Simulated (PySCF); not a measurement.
## Electronic structure of C$_{5}$H$_{12}$MoO$_{3}$ (SMILES CC(C)(C)[C]#[Mo]([OH])([OH])[OH]) in real space

Input

```
{"job": {"kind": "uv", "xc": "CAM-B3LYP", "basis": "def2-SVPD", "ip": false, "nstates": 10}, "charge": 0, "multiplicity": 1}
Mo    -0.048335     0.072623    -2.203170
C     -0.022781     0.009493    -0.494013
C      0.009127    -0.004224     0.990097
C      0.857955    -1.193011     1.460550
C      0.633100     1.313279     1.470911
C     -1.427078    -0.133923     1.514696
H      0.428492    -2.145916     1.115820
H      0.900987    -1.215978     2.561471
H      1.885019    -1.118712     1.074272
H      0.677507     1.331686     2.571933
H      0.037281     2.173859     1.132897
H      1.653953     1.429695     1.078418
H     -1.889188    -1.071394     1.170445
H     -2.050011     0.701097     1.162152
H     -1.430059    -0.131342     2.616774
O      1.666470     0.819326    -2.573604
H      1.863216     0.871474    -3.520104
O     -1.562164     1.188061    -2.517816
H     -1.779676     1.279243    -3.456808
O     -0.258878    -1.693491    -2.827052
H     -0.331690    -2.465843    -2.257460
```

Command:

```sh
OMP_NUM_THREADS=1 python probes_run.py task.json out
```

Geometry: PBE0-D3(BJ)/def2-SVP; core potentials replace the inner electrons of Mo.

These are results of CAM-B3LYP/def2-SVPD, SCF density, gas phase, scalar-relativistic core potentials on the heavy atoms in PySCF 2.14.0, not measurements.

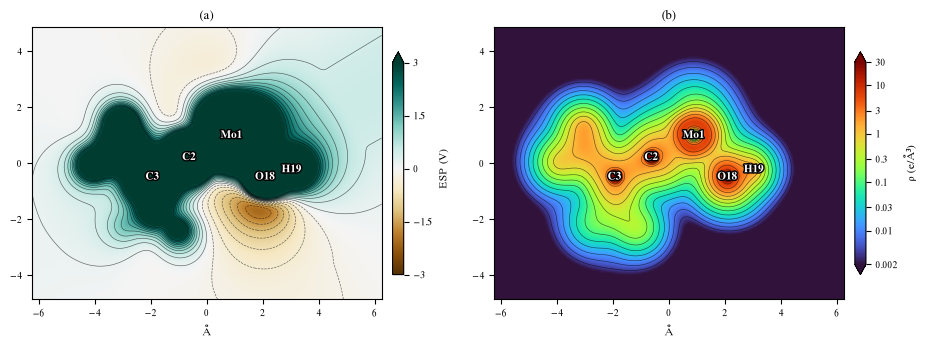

Figure 1. (a) molecular electrostatic potential; (b) electron density on the plane of atoms C2, Mo1 and O18.

> Describe what can be read from this map.

- The section cuts through Mo, C, O and H sites.
- C–C (1.48 Å): ρ is about 1.8 e/Å³ halfway.
- C–Mo (1.71 Å): the density is about 1.8 e/Å³ at the midpoint.
- Mo–O (1.91 Å): the density is about 1 e/Å³ at the midpoint.
- O–H (0.97 Å): ρ at the midpoint is about 3.6 e/Å³.
- In this plane, outside the dense part of the molecule, the potential is most negative (−2.1 V) near O18.

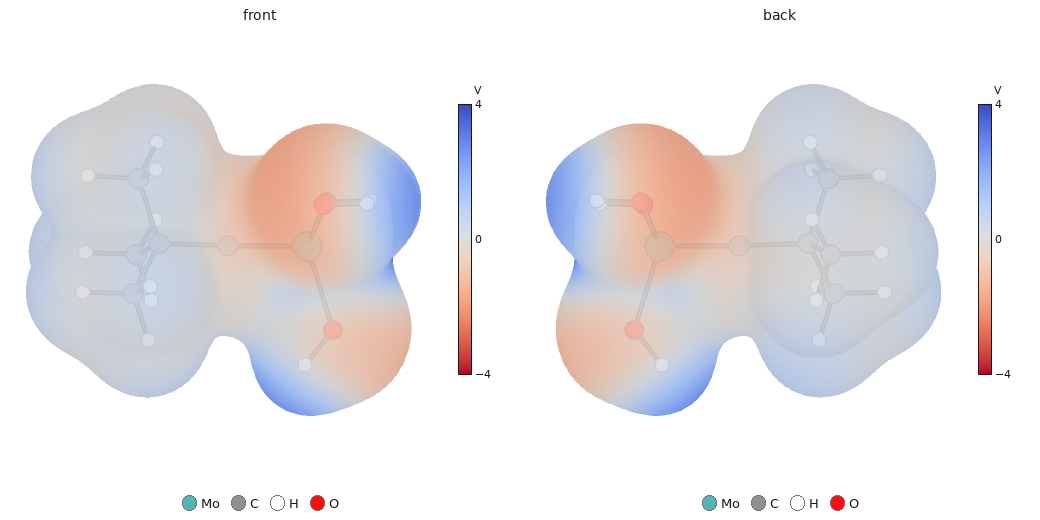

Figure 2. The electrostatic potential painted on the density surface at 0.002 e/bohr³, seen from the front and from behind; red is negative and blue positive.

> Where is the surface potential most negative and most positive?

The most negative region (about −1.6 V, or −37 kcal/mol for a unit charge) lies over O16 and O18, the most positive (about +2.9 V, or +67 kcal/mol for a unit charge) over Mo1.

> How polar is the molecule by this calculation?

Its dipole moment is 1.13 D.

Timing: the TDDFT CAM-B3LYP/def2-SVPD run behind this (21 atoms in its input) took 2.6 min (wall time) on one thread of Intel Xeon Platinum 8375C, with a peak memory of 1.8 GiB. The host was shared, so the time is rough.
